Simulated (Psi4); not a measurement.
**F2GeH4N2 (SMILES [NH2][Ge]([NH2])([F])[F]): B3LYP/def2-SVP (density fitting, sweep point 2)**

Wanted: the energy of F2GeH4N2. 

The calculation is run with Psi4 1.11.

**1. Starting point**

F2GeH4N2 has 9 atoms, charge 0, and is taken as a singlet. SMILES: `[NH2][Ge]([NH2])([F])[F]`. Geometry: relaxed at PBE0-D4/def2-TZVP.

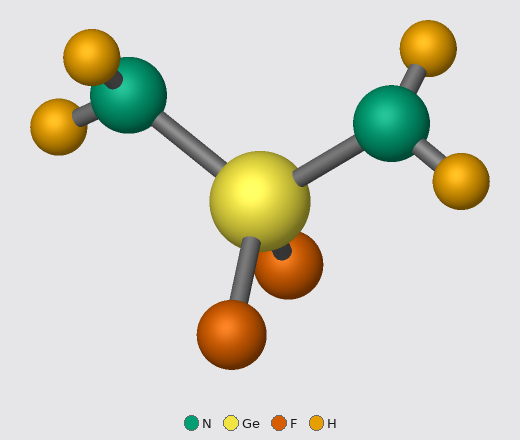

Viewed from a chosen angle; nitrogen teal, germanium yellow, fluorine orange, hydrogen amber.

**2. A single-point energy at B3LYP/def2-SVP (density fitting, sweep point 2)**

Input file f2geh4n2.py:

```python
import psi4

psi4.set_memory(1600000000)
psi4.set_num_threads(1)
psi4.set_output_file('output.dat', False)

m = psi4.geometry("""
0 1
N     -0.357200     1.470600    -0.432900
Ge     0.131100    -0.254300    -0.371100
N      0.088800    -0.889600     1.305800
F     -0.830100    -1.356500    -1.291000
F      1.658800    -0.315400    -1.175700
H     -1.289100     1.676100    -0.105200
H     -0.173100     1.942600    -1.305600
H      0.163500    -1.892200     1.392000
H      0.695700    -0.427900     1.966600
symmetry c1
""")

psi4.set_options({
    'basis': 'def2-SVP',
    'scf_type': 'df',
    'soscf': True,
})

energy_value, wavefunction = psi4.energy("B3LYP", molecule=m, return_wfn=True)
print(f'B3LYP energy: {energy_value:.10f} Eh')
```

On the command line:

```console
$ python f2geh4n2.py
```

output.dat:

```text
Psi4 1.11 release

   => Loading Basis Set <=

    Name: DEF2-SVP
    Role: ORBITAL
    Keyword: BASIS

         ---------------------------------------------------------
                                   SCF
                              RKS Reference
                        1 Threads,   1525 MiB Core
         ---------------------------------------------------------

  ==> Geometry <==

    Molecular point group: c1
    Full point group: C1

    Geometry (in Angstrom), charge = 0, multiplicity = 1:

       Center              X                  Y                   Z               Mass
    ------------   -----------------  -----------------  -----------------  -----------------
         N           -0.503557099712     1.756223387278    -0.015345870061    14.003074004430
         GE          -0.015257099712     0.031323387278     0.046454129939    73.921177761000
         N           -0.057557099712    -0.603976612722     1.723354129939    14.003074004430
[... 5 lines of this table left out ...]
         H            0.549342900288    -0.142276612722     2.384154129939     1.007825032230

  Running in c1 symmetry.

  Rotational constants: A =      0.11816  B =      0.11364  C =      0.10415 [cm^-1]
  Rotational constants: A =   3542.20603  B =   3406.87535  C =   3122.33821 [MHz]
  Nuclear repulsion =  439.085837754621252

  Charge       = 0
  Multiplicity = 1
  Electrons    = 68
  Nalpha       = 34
  Nbeta        = 34

  ==> Algorithm <==

  SCF Algorithm Type is DF.
  DIIS enabled.
  MOM disabled.
  Fractional occupation disabled.
  Guess Type is SAD.
  Energy threshold   = 1.00e-06
  Density threshold  = 1.00e-06
  Integral threshold = 1.00e-12

  ==> Primary Basis <==

  Basis Set: DEF2-SVP
    Blend: DEF2-SVP
    Number of shells: 48
    Number of basis functions: 108
    Number of Cartesian functions: 115
    Spherical Harmonics?: true
    Max angular momentum: 2

  ==> DFT Potential <==

   => LibXC <=

[... 46 lines left out ...]
    Weights Tolerance      =       1.00E-15
[... 54 lines left out ...]
                           Total Energy        Delta E     RMS |[F,P]|
[... 1 line left out ...]
   @DF-RKS iter SAD: -2384.61732685011430   -2.38462e+03   0.00000e+00
   @DF-RKS iter   1: -2386.94525187706722   -2.32793e+00   2.24749e-02 DIIS/ADIIS
   @DF-RKS iter   2: -2385.94054718704956    1.00470e+00   3.40815e-02 DIIS/ADIIS
   @DF-RKS iter   3: -2388.23872956578543   -2.29818e+00   1.93411e-03 DIIS/ADIIS
   @DF-RKS iter   4: -2388.23996939046219   -1.23982e-03   1.73007e-03 SOKS, nmicro=5
   @DF-RKS iter   5: -2388.25105528074937   -1.10859e-02   2.64954e-05 SOKS, nmicro=5
   @DF-RKS iter   6: -2388.25106327732374   -7.99657e-06   5.44246e-07 SOKS, nmicro=5
   @DF-RKS iter   7: -2388.25106327868707   -1.36333e-09   8.58324e-09 SOKS, nmicro=conv
  Energy and wave function converged.
[... 1 line left out ...]
  ==> Post-Iterations <==

   Electrons on quadrature grid:
      Ntotal   =   67.9999118699 ; deviation = -8.813e-05

    Orbital Energies [Eh]
    ---------------------

    Doubly Occupied:

       1A   -398.748732     2A    -49.808718     3A    -44.343833
       4A    -44.343246     5A    -44.342571     6A    -24.653015
       7A    -24.652981     8A    -14.330311     9A    -14.330299
[... 7 lines of this table left out ...]
      31A     -0.382695    32A     -0.376617    33A     -0.290901
      34A     -0.283166

    Virtual:

      35A      0.003188    36A      0.059811    37A      0.077807
      38A      0.086079    39A      0.114218    40A      0.118548
      41A      0.148265    42A      0.168929    43A      0.205775
[... 21 lines of this table left out ...]
     107A      3.444772   108A      3.561613

    Final Occupation by Irrep:
              A
    DOCC [    34 ]
    NA   [    34 ]
    NB   [    34 ]

  @DF-RKS Final Energy: -2388.25106327868707

   => Energetics <=

    Nuclear Repulsion Energy =            439.0858377546212523
    One-Electron Energy =               -4199.9242608645217842
    Two-Electron Energy =                1465.6554000015469228
    DFT Exchange-Correlation Energy =     -93.0680401703335463
    Empirical Dispersion Energy =           0.0000000000000000
    VV10 Nonlocal Energy =                  0.0000000000000000
    Total Energy =                      -2388.2510632786875249

Computation Completed

Properties will be evaluated at   0.000000,   0.000000,   0.000000 [a0]

Properties computed using the SCF density matrix

 Multipole Moments:

 ------------------------------------------------------------------------------------
     Multipole            Electronic (a.u.)      Nuclear  (a.u.)        Total (a.u.)
 ------------------------------------------------------------------------------------

 L = 1.  Multiply by 2.5417464519 to convert [e a0] to [Debye]
 Dipole X            :          1.2291393           -1.4750877           -0.2459484
 Dipole Y            :         -2.5244671            3.0297796            0.5053125
 Dipole Z            :         -3.7415049            4.4905200            0.7490151
 Magnitude           :                                                    0.9364053

 ------------------------------------------------------------------------------------

	total time  =         12 seconds =       0.20 minutes
```

Standard output:

```text
B3LYP energy: -2388.2510632787 Eh
```

Wall time 13 s (1 thread of Intel Xeon 6975P-C (Granite Rapids), shared host); peak memory 0.72 GiB.

**3. Outcome**

Level: B3LYP/def2-SVP (density fitting, sweep point 2).

```
     quantity           value
 total energy  -2388.25106 Eh
dipole moment          2.38 D
  HOMO energy        -7.71 eV
  LUMO energy         0.09 eV
HOMO–LUMO gap         7.79 eV
```
